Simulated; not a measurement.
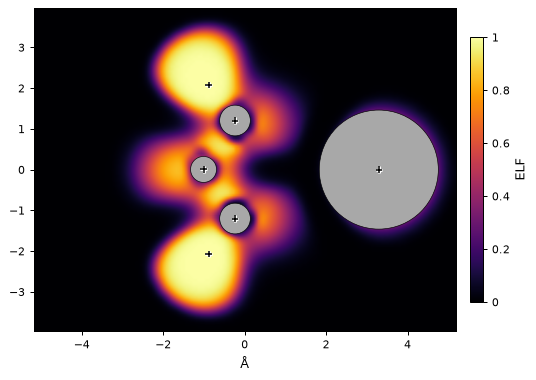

The electron localisation function on a plane through atoms (crosses mark nuclei in the plane; grey discs cover the cores).

All numbers below come from RKS PBE0-D4/def2-TZVPPD.

Candidates:
A. H2O···GeH4
B. F···C2H5···HS (charge −1)
C. K···C2H7N (charge +1)

### Which system is this?

Candidate C: K···C2H7N on the plane of atoms N3, C4 and H10, which holds K, C, N and H. C–N (1.43 Å): the ELF peaks at about 0.95 between the atoms (localised, covalent bonding). C–H (1.09 Å): the ELF climbs to about 1 towards the hydrogen, as it does in any bond to H; a covalent bond by its length.

Run times: 3 timed runs behind this (PBE0-D4/def2-TZVPPD; inputs of 8 to 11 atoms) took 1.4 to 3.6 s of wall time each, on 4 threads of Arm Neoverse V1. The hosts were shared, so the times are rough. The program was a development build.
